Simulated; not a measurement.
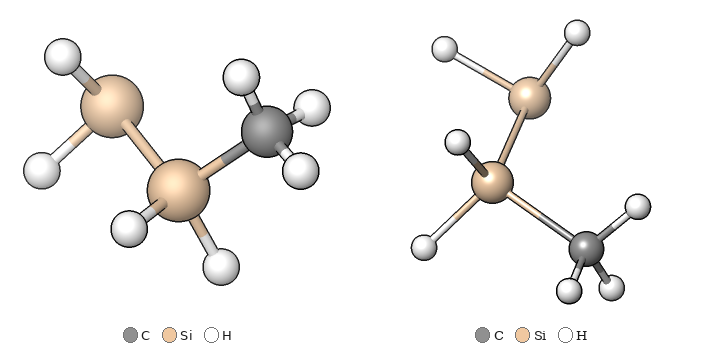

The same structure drawn twice, from different directions.

State: charge −1, singlet. The computed structure is the end point of a PBE0-D4/def2-TZVPD optimisation. No frequency run is at hand to confirm it as a minimum.

Describe the molecule.

Formula CH₇Si₂⁻. The point group is C1. Coordination: 1 C tetrahedral; 1 Si tetrahedral; 1 Si trigonal pyramidal.

Time and hardware: the PBE0-D4/def2-TZVPD run behind this (10 atoms in its input) took 98 s of wall time on 2 threads of Intel Xeon Platinum 8175M. The host was shared, and the program was a development build.
